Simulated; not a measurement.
## Run report: CH₈OSi, geometry relaxation (part 2 of 2)

The same run, continued: CH₈OSi; RKS LDA/6-31G*. It belongs to a series of runs on one base structure; here: end point A relaxed.

Geometry of the input (Å):
```
Si 0.2474  -0.0027  0.1156
C  0.1247  -0.0403  1.9884
H  -0.5791  -0.8120  2.3516
H  1.1069  -0.2746  2.4354
H  -0.1794  0.9425  2.3945
H  1.6499  -0.4103  -0.2653
H  0.0012  1.3488  -0.4736
H  -0.6547  -1.0221  -0.5309
O  -2.4981  0.5509  0.7826
H  -2.6666  -0.3721  0.5016
H  -2.1168  0.4440  1.6922
```

### Trajectory as extended XYZ, continued
```
11
Properties=species:S:1:pos:R:3:forces:R:3 step=8 energy=-11032.58952
Si    0.2249   -0.0242    0.1370    0.0260  -0.0041   0.0052
C     0.1817   -0.0384    2.0229   -0.0327   0.0048  -0.0423
H    -0.4537   -0.8578    2.4062    0.0131  -0.0048   0.0061
H     1.1928   -0.1870    2.4391   -0.0012   0.0068   0.0002
H    -0.2075    0.9204    2.4073   -0.0033   0.0040   0.0114
H     1.6135   -0.4379   -0.2926   -0.0068  -0.0059  -0.0012
H    -0.0220    1.3206   -0.4699    0.0025  -0.0001   0.0034
H    -0.6826   -1.0536   -0.4837   -0.0029   0.0002   0.0065
O    -2.4200    0.6034    0.7843   -0.0243  -0.1164  -0.0282
H    -2.6902   -0.2215    0.3245    0.0455   0.1272   0.0818
H    -2.3014    0.3280    1.7171   -0.0158  -0.0115  -0.0428
11
Properties=species:S:1:pos:R:3:forces:R:3 step=10 energy=-11032.59221
Si    0.2277   -0.0289    0.1387   -0.0059  -0.0087   0.0240
C     0.1839   -0.0311    2.0234    0.0088  -0.0041  -0.0136
H    -0.4251   -0.8680    2.4126    0.0178  -0.0037  -0.0032
H     1.2005   -0.1495    2.4364   -0.0052   0.0068   0.0107
H    -0.2324    0.9166    2.4069   -0.0043   0.0009  -0.0143
H     1.6081   -0.4629   -0.2965   -0.0043  -0.0012   0.0065
H    -0.0092    1.3149   -0.4741    0.0005   0.0031  -0.0036
H    -0.6949   -1.0518   -0.4707   -0.0080   0.0043  -0.0041
O    -2.4190    0.6149    0.8095   -0.0054  -0.0314   0.0098
H    -2.6907   -0.1685    0.2871    0.0117   0.0359   0.0190
H    -2.3134    0.2662    1.7188   -0.0058  -0.0019  -0.0312
11
Properties=species:S:1:pos:R:3:forces:R:3 step=12 energy=-11032.59433
Si    0.2261   -0.0464    0.1486   -0.0048  -0.0299   0.0584
C     0.2017   -0.0196    2.0315    0.0390   0.0074   0.0540
H    -0.3311   -0.9004    2.4410    0.0419   0.0526  -0.0246
H     1.2300   -0.0458    2.4375   -0.0599   0.0037  -0.0233
H    -0.2916    0.8984    2.4001    0.0039  -0.0613  -0.0394
H     1.5905   -0.5165   -0.2982   -0.0061   0.0039  -0.0010
H     0.0058    1.2935   -0.4800   -0.0010   0.0063  -0.0044
H    -0.7264   -1.0556   -0.4395   -0.0125   0.0128  -0.0033
O    -2.4116    0.6450    0.8675   -0.1050  -0.5401   0.0840
H    -2.7115   -0.0081    0.1869    0.1432   0.3053   0.3480
H    -2.3465    0.1075    1.6968   -0.0386   0.2392  -0.4484
11
Properties=species:S:1:pos:R:3:forces:R:3 step=14 energy=-11032.58644 accepted=F
Si    0.1927   -0.1086    0.1722    0.3348   0.4538   0.1114
C     0.2116   -0.0247    2.0475    0.5088   0.0199   0.2474
H    -0.0995   -0.9932    2.5000   -0.0152   0.3414   0.0202
H     1.2405    0.1959    2.4167   -0.1594  -0.2813  -0.2203
H    -0.3868    0.8245    2.4172   -0.3553  -0.2087  -0.0590
H     1.5484   -0.6018   -0.2825   -0.0687  -0.0347  -0.0240
H    -0.0008    1.2471   -0.4477    0.0163  -0.0991  -0.0187
H    -0.7901   -1.0690   -0.4083   -0.1915  -0.1803  -0.0395
O    -2.4186    0.6851    0.9354    0.0057   0.0331  -0.0278
H    -2.7075    0.2730    0.0979   -0.0705   0.0240  -0.1133
H    -2.3545   -0.0763    1.5441   -0.0050  -0.0680   0.1236
11
Properties=species:S:1:pos:R:3:forces:R:3 step=16 energy=-11032.61908
Si    0.2221   -0.0873    0.1764    0.0246  -0.0025   0.0327
C     0.2432   -0.0125    2.0516    0.0499  -0.0021   0.0512
H    -0.0945   -0.9694    2.4963    0.0312   0.0741  -0.0211
H     1.2663    0.1802    2.4255   -0.0616  -0.0175  -0.0348
H    -0.4165    0.8014    2.3994   -0.0129  -0.0491  -0.0097
H     1.5557   -0.6150   -0.2978   -0.0102  -0.0011  -0.0076
H     0.0338    1.2519   -0.4696    0.0002  -0.0044   0.0008
H    -0.7915   -1.0560   -0.3738   -0.0075  -0.0141  -0.0050
O    -2.4153    0.6678    0.9393   -0.0854  -0.2364  -0.0374
H    -2.7527    0.2942    0.0938    0.0839   0.0886   0.2098
H    -2.4151   -0.1032    1.5510   -0.0121   0.1646  -0.1790
11
Properties=species:S:1:pos:R:3:forces:R:3 step=17 energy=-11032.61774 accepted=F
Si    0.2148   -0.1119    0.1857    0.1070   0.0623   0.0696
C     0.2537   -0.0128    2.0592    0.1357  -0.0046   0.1105
H    -0.0102   -0.9874    2.5202    0.0276   0.1538  -0.0407
H     1.2695    0.2559    2.4160   -0.1359  -0.0676  -0.0815
H    -0.4499    0.7648    2.4074   -0.0239  -0.1054  -0.0365
H     1.5484   -0.6285   -0.3004   -0.0184  -0.0058  -0.0039
H     0.0083    1.2215   -0.4685   -0.0079  -0.0140  -0.0068
H    -0.7910   -1.0939   -0.3511   -0.0612  -0.0167   0.0091
O    -2.4334    0.6861    0.9835   -0.1772  -0.7137  -0.2276
H    -2.7338    0.4390    0.0700    0.1756   0.1430   0.5783
H    -2.4409   -0.1809    1.4704   -0.0212   0.5685  -0.3705
11
Properties=species:S:1:pos:R:3:forces:R:3 step=19 energy=-11032.63100
Si    0.2237   -0.1093    0.1880    0.0142  -0.0131   0.0528
C     0.2647   -0.0161    2.0596    0.0263   0.0276   0.0208
H     0.0266   -0.9950    2.5159    0.0147   0.0253  -0.0105
H     1.2700    0.2766    2.4126   -0.0286   0.0008  -0.0099
H    -0.4684    0.7327    2.4073    0.0126  -0.0436  -0.0179
H     1.5493   -0.6385   -0.3042   -0.0099  -0.0047  -0.0085
H     0.0207    1.2244   -0.4659   -0.0036  -0.0039  -0.0046
H    -0.8020   -1.0825   -0.3342   -0.0088   0.0017  -0.0076
O    -2.4352    0.6860    0.9705   -0.0635  -0.1462  -0.0597
H    -2.7300    0.4296    0.0698    0.0427   0.0617   0.1207
H    -2.4839   -0.1559    1.4730    0.0040   0.0945  -0.0758
11
Properties=species:S:1:pos:R:3:forces:R:3 step=21 energy=-11032.63037 accepted=F
Si    0.2227   -0.1433    0.2061    0.0135  -0.0684   0.1147
C     0.2966   -0.0067    2.0714    0.0510   0.0266   0.0868
H     0.1831   -0.9993    2.5518    0.0193   0.1084  -0.0569
H     1.2706    0.4111    2.3940   -0.1003  -0.0334  -0.0303
H    -0.5175    0.6586    2.4166    0.0660  -0.0948  -0.0528
H     1.5317   -0.6880   -0.3118   -0.0150   0.0124  -0.0163
H    -0.0002    1.1770   -0.4700   -0.0105   0.0110  -0.0147
H    -0.8253   -1.1181   -0.2704   -0.0028   0.0135  -0.0077
O    -2.4759    0.6679    1.0526   -0.2846  -0.8037  -0.6706
H    -2.6705    0.6934    0.0718    0.1723  -0.0449   0.9177
H    -2.5797   -0.3004    1.2802    0.0912   0.8732  -0.2699
11
Properties=species:S:1:pos:R:3:forces:R:3 step=23 energy=-11032.65459
Si    0.2326   -0.1492    0.2106    0.0572  -0.0654   0.0006
C     0.3081   -0.0162    2.0730    0.0267   0.0142  -0.0242
H     0.2554   -1.0099    2.5529    0.0026   0.0054  -0.0154
H     1.2465    0.4661    2.3993   -0.0087   0.0059  -0.0205
H    -0.5459    0.5956    2.4054   -0.0522   0.0164   0.0438
H     1.5271   -0.7193   -0.3163   -0.0255   0.0111  -0.0114
H     0.0358    1.1803   -0.4640   -0.0237  -0.0480   0.0261
H    -0.8424   -1.1017   -0.2594    0.0220   0.0462   0.0080
O    -2.5266    0.6820    1.0451   -0.0094  -0.0483  -0.0222
H    -2.6832    0.6957    0.0779    0.0153   0.0173   0.0566
H    -2.5720   -0.2713    1.2679   -0.0042   0.0451  -0.0416
11
Properties=species:S:1:pos:R:3:forces:R:3 step=25 energy=-11032.64018 accepted=F
Si    0.2296   -0.1975    0.2305    0.0266  -0.0462   0.0400
C     0.3306   -0.0069    2.0829    0.0146   0.0250   0.0793
H     0.3946   -0.9918    2.5848    0.0017   0.0833  -0.0433
H     1.2197    0.5846    2.3746   -0.0794  -0.0398  -0.0228
H    -0.5858    0.5145    2.4197    0.0592  -0.0558  -0.0341
H     1.5182   -0.7382   -0.3331   -0.0005   0.0072  -0.0061
H    -0.0392    1.1051   -0.4686   -0.0162   0.0124  -0.0082
H    -0.8375   -1.1774   -0.1888   -0.0159  -0.0044  -0.0035
O    -2.5795    0.6404    1.1195   -0.0633  -0.6504  -1.2833
H    -2.5747    0.9763    0.1672   -0.0009  -0.4617   1.2192
H    -2.6405   -0.3571    1.0037    0.0739   1.1304   0.0629
11
Properties=species:S:1:pos:R:3:forces:R:3 step=27 energy=-11032.67552
Si    0.2331   -0.2033    0.2305   -0.0049   0.0001   0.0166
C     0.3285   -0.0105    2.0833    0.0697   0.0370   0.0013
H     0.4089   -0.9920    2.5837    0.0043   0.0160   0.0028
H     1.2059    0.5974    2.3755   -0.0709  -0.0390  -0.0212
H    -0.5957    0.4954    2.4146   -0.0024  -0.0151  -0.0049
H     1.5225   -0.7394   -0.3356   -0.0064   0.0001  -0.0002
H    -0.0413    1.1013   -0.4653    0.0010  -0.0022  -0.0029
H    -0.8398   -1.1766   -0.1923    0.0079  -0.0114   0.0070
O    -2.5752    0.6450    1.1095   -0.0230  -0.1431  -0.2967
H    -2.5733    0.9675    0.1779    0.0080  -0.1062   0.3110
H    -2.6381   -0.3328    1.0105    0.0168   0.2638  -0.0128
11
Properties=species:S:1:pos:R:3:forces:R:3 step=29 energy=-11032.68605
Si    0.2257   -0.2417    0.2373    0.0250  -0.0179   0.0489
C     0.3299    0.0004    2.0828    0.0530   0.0275  -0.0005
H     0.4789   -0.9618    2.6052   -0.0057   0.0256  -0.0104
H     1.1674    0.6711    2.3505   -0.0432  -0.0286  -0.0151
H    -0.6241    0.4507    2.4121   -0.0093  -0.0355  -0.0122
H     1.5223   -0.7509   -0.3365   -0.0151   0.0042  -0.0050
H    -0.0975    1.0382   -0.4843   -0.0075   0.0139  -0.0095
H    -0.8271   -1.2507   -0.1509    0.0026  -0.0092   0.0032
O    -2.6143    0.5807    1.1495    0.0368  -0.0592  -0.3850
H    -2.4915    1.1474    0.3513   -0.0432  -0.2024   0.2829
H    -2.6342   -0.3316    0.7755    0.0067   0.2815   0.1026
11
Properties=species:S:1:pos:R:3:forces:R:3 step=30 energy=-11032.69065
Si    0.2277   -0.2564    0.2388    0.0316  -0.0255   0.0232
C     0.3295   -0.0053    2.0825    0.0213   0.0079   0.0092
H     0.5226   -0.9586    2.6074   -0.0015   0.0280  -0.0176
H     1.1364    0.7035    2.3453   -0.0473  -0.0232  -0.0079
H    -0.6447    0.4010    2.4123    0.0140  -0.0135  -0.0145
H     1.5297   -0.7448   -0.3399   -0.0082   0.0098  -0.0007
H    -0.1230    1.0138   -0.4886   -0.0054   0.0041  -0.0046
H    -0.8044   -1.2908   -0.1398   -0.0136   0.0134   0.0119
O    -2.6255    0.5958    1.1493    0.0197   0.0006  -0.0567
H    -2.4814    1.1893    0.3833    0.0003  -0.0066   0.0416
H    -2.6316   -0.2954    0.7417   -0.0110   0.0050   0.0160
11
Properties=species:S:1:pos:R:3:forces:R:3 step=32 energy=-11032.69196
Si    0.2286   -0.2618    0.2395    0.0091  -0.0110   0.0096
C     0.3290   -0.0059    2.0817    0.0110   0.0033   0.0091
H     0.5444   -0.9533    2.6075   -0.0006   0.0188  -0.0101
H     1.1170    0.7229    2.3441   -0.0285  -0.0129  -0.0044
H    -0.6554    0.3773    2.4086    0.0113  -0.0087  -0.0081
H     1.5312   -0.7425   -0.3433   -0.0059  -0.0017  -0.0010
H    -0.1282    1.0061   -0.4905   -0.0060   0.0043   0.0004
H    -0.8064   -1.2956   -0.1318    0.0045   0.0037   0.0028
O    -2.6218    0.5951    1.1506    0.0078  -0.0126  -0.0358
H    -2.4465    1.1981    0.3989    0.0001  -0.0098   0.0234
H    -2.6564   -0.2882    0.7270   -0.0029   0.0267   0.0141
11
Properties=species:S:1:pos:R:3:forces:R:3 step=34 energy=-11032.69319
Si    0.2300   -0.2773    0.2397   -0.0103  -0.0095  -0.0050
C     0.3253   -0.0092    2.0795   -0.0010  -0.0001   0.0255
H     0.5941   -0.9410    2.6089   -0.0039   0.0237  -0.0105
H     1.0700    0.7650    2.3376   -0.0218  -0.0181  -0.0046
H    -0.6796    0.3209    2.4044    0.0288  -0.0057  -0.0084
H     1.5387   -0.7325   -0.3491   -0.0013   0.0006   0.0012
H    -0.1563    0.9813   -0.4939   -0.0009   0.0022   0.0005
H    -0.7891   -1.3295   -0.1215    0.0097   0.0049   0.0009
O    -2.6188    0.6031    1.1554   -0.0046  -0.0080  -0.0006
H    -2.3746    1.2261    0.4406    0.0003  -0.0124  -0.0002
H    -2.7042   -0.2551    0.6908    0.0050   0.0225   0.0012
```

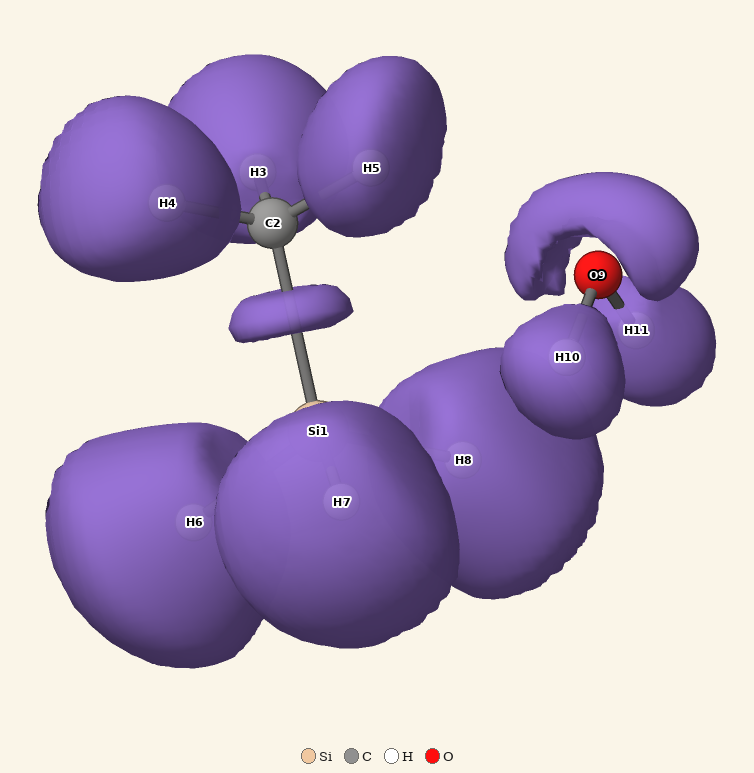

Isosurface of the ELF at 0.85 (purple), seen at a tilt. Core shells and regions of very low density are left out. Along the contacts the grid gives the following. Si1···O9 (3.12 Å): the ELF is only about 0.05 between them; a non-bonded, intermolecular contact.

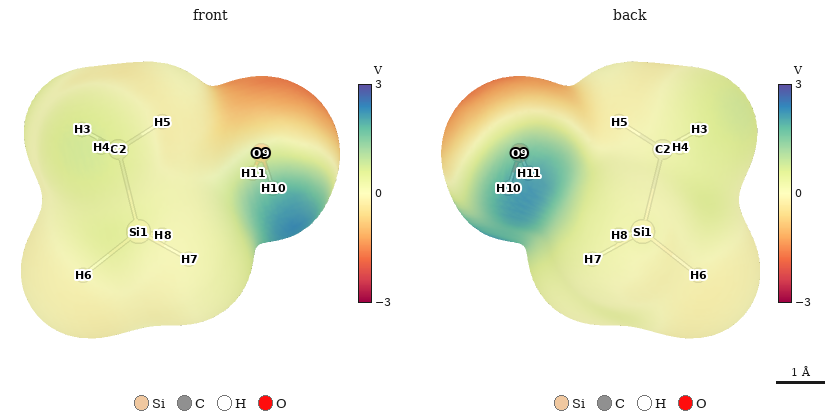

The electrostatic potential painted on the density surface at 0.002 e/bohr³, seen at a tilt and from behind; red is negative and blue positive. A positive charge is drawn to the negative regions and a negative charge to the positive ones.

### Key numbers

| quantity | value |
| --- | --- |
| outcome | converged |
| total energy | −11032.6932 eV |
| mean-field energy | −11032.6932 eV |
| largest force (length of the vector) at the end | 0.031 eV/Å |
| hardware | 1 thread of Intel Xeon @ 2.60GHz (Ice Lake), 24 GiB of memory available, shared host |
| wall time | 42 s |
| peak memory | 0.15 GiB |
